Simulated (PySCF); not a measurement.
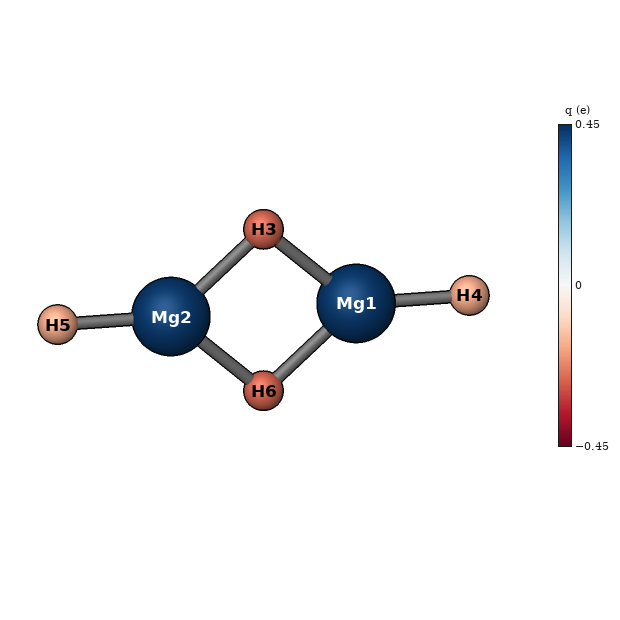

Atoms are coloured by their Mulliken charges. The geometry was computed by an optimisation with PBE0/def2-TZVP. Method: RKS-based PBE0, Mg def2-TZVP, H def2-TZVP; non-relativistic; density fitting (PySCF 2.14.0).

List the Mulliken charges.

```csv
atom,value (e)
Mg1,0.43
Mg2,0.43
H3,−0.26
H4,−0.17
H5,−0.17
H6,−0.26
```

Mulliken values depend strongly on the basis set and can even reverse the polarity of a bond.

Timing: the PySCF run behind this (6 atoms in its input) needed 43 s of wall time on 2 threads (processor not recorded).
